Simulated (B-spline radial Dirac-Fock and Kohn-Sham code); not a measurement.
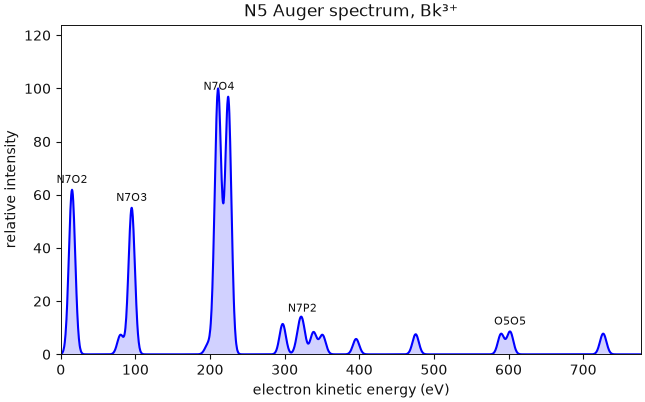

Auger and Coster–Kronig groups that fill an N5 (4d5/2) hole, broadened by 10 eV full width. Kinetic energies count from the vacuum level; very weak lines are left out. The figure is for Bk³⁺ ([Rn] 5f8). Computed with a radial B-spline solver: independent-particle Coulomb rates on relativistic LDA orbitals, configuration-average energies from Dirac–Fock. Widths ruled by Coster–Kronig decay come out up to twice the measured ones in this model.

**Which group is strongest?**

N5-N7O5 at 224.4 eV, 22 % of the non-radiative width.
